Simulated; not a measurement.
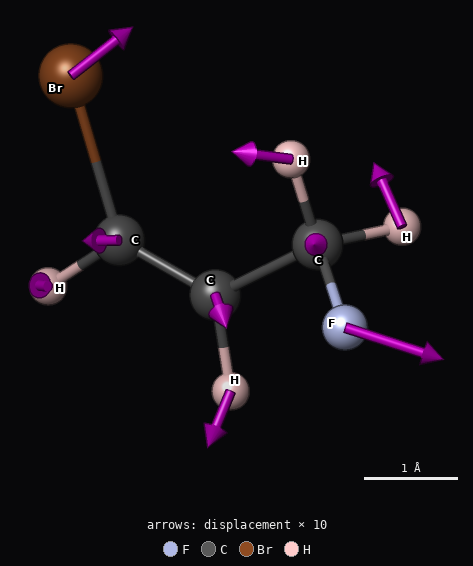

A relaxation of C$_{3}$H$_{4}$BrF (coarse preliminary run). The starting structure is drawn; purple arrows show the displacements, magnified 10 times. The two geometries are superimposed by the best rigid fit.

Style: ball-and-stick. Shown at a tilt.

The start comes from a force field.

All numbers below come from RKS PBE-D4/def2-SVP. Set-up: force threshold 0.03 eV/Å; at most 200 steps.

Q: What did the optimiser do to the structure, and how much energy did it gain?

A: The atom that moves furthest after the best rigid fit is the F atom (0.11 Å). By element the largest moves are F 0.11 Å, Br 0.09 Å, H 0.08 Å, C 0.05 Å. Some distances before and after: C–C 1.262 → 1.343 Å, C–F 1.357 → 1.389 Å, Br–C 1.871 → 1.898 Å, C–H 1.086 → 1.112 Å. Bond angles that change, for instance: C–C–Br 128.1° → 124.4°, C–C–H 112.1° → 115.7°, Br–C–H 108.9° → 112.5°. The energy falls by 7.34 kcal/mol in 7 geometry steps. Largest force component: 4 eV/Å at the start, 0.024 eV/Å at the end.

A run of the calculation behind this (9 atoms in its input) needed 9.5 s of wall time on 4 threads of Arm Neoverse V2. The command was `dft run in.yaml --threads 4 --pin off --events-out ev --progress --plain --max-ram 10444MiB`. The host was shared with other jobs. The program was a development build.
